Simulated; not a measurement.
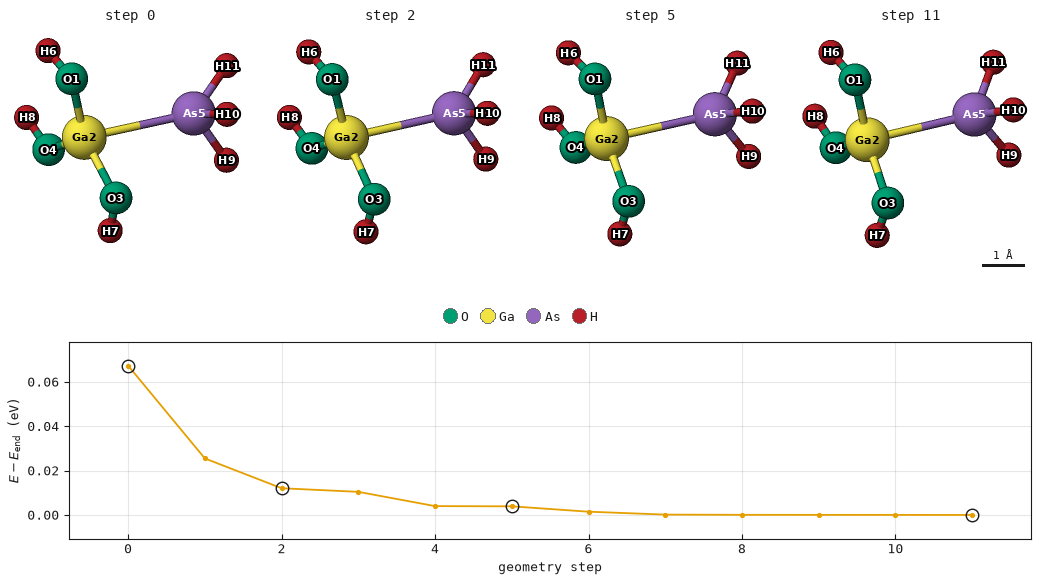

Frames of a relaxation of GaAsH₆O₃, marked on the history of the run. The picture is a ball-and-stick view, seen face on.

The start comes from PBE-D4/def2-SVP.

Computed with RKS PBE0-D4/def2-TZVP.

The input:
```yaml
crystal:
  periodic: [false, false, false]
  atoms:
    - {symbol: O, position_ang: [-2.066181, 0.212863, 0.816055]}
    - {symbol: Ga, position_ang: [-0.413298, -0.527481, 0.804941]}
    - {symbol: O, position_ang: [0.842413, 0.373105, 1.762368]}
    - {symbol: O, position_ang: [-0.050018, -2.267440, 0.436245]}
    - {symbol: As, position_ang: [0.635663, 0.962027, -1.258275]}
    - {symbol: H, position_ang: [-2.737773, -0.390074, 0.451761]}
    - {symbol: H, position_ang: [1.595469, -0.219114, 1.946029]}
    - {symbol: H, position_ang: [-0.824522, -2.736631, 0.075860]}
    - {symbol: H, position_ang: [2.153849, 0.895896, -1.422653]}
    - {symbol: H, position_ang: [0.591174, 2.429557, -0.845731]}
    - {symbol: H, position_ang: [0.338624, 1.210190, -2.745901]}
basis:
  gaussian: {orbitals: def2-TZVP}
hamiltonian: {xc: pbe0, dispersion: d4}
relax: {f_tol: 0.005, max_steps: 150}
```

Run as
```bash
dft run in.yaml --threads 4 --pin off --events-out ev --progress --plain --max-ram 11315MiB
```

Describe the path.

Over 11 geometry steps the energy falls by 0.067 eV. Largest force component: 0.77 eV/Å at the start, 0.00081 eV/Å at the end. The forces were under the threshold at step 8 (counted from 0), but the run went on from there. The largest move after the best rigid fit is that of H7, 0.36 Å. By element the largest moves are H 0.36 Å, O 0.24 Å, Ga 0.10 Å, As 0.05 Å. Some distances before and after: Ga2–As5 2.752 → 2.707 Å, As5–H11 1.537 → 1.511 Å, Ga2–O3 1.818 → 1.794 Å, As5–H10 1.525 → 1.507 Å. Among the angles between lasting bonds that change: Ga2–As5–H11 137.7° → 125.2°, O3–Ga2–As5 82.2° → 91.7°, Ga2–As5–H10 107.9° → 115.5°. Cost: 77 s on 4 threads of Arm Neoverse V2, on a shared host. From step 0 to 2: H7 moves most (0.12 Å), energy −0.055 eV. From step 2 to 5: H7 moves most (0.17 Å), energy −0.008 eV. From step 5 to 11: H11 moves most (0.10 Å), energy −0.004 eV.

```csv
step,"E − E(0), eV","largest force component, eV/Å"
0,0.0000,0.7690
1,-0.0418,0.3629
2,-0.0553,0.1248
3,-0.0569,0.2195
4,-0.0633,0.0718
5,-0.0634,0.0803
6,-0.0658,0.0647
7,-0.0671,0.0194
8,-0.0673,0.0036
9,-0.0673,0.0068
10,-0.0673,0.0132
11,-0.0673,0.0008
```
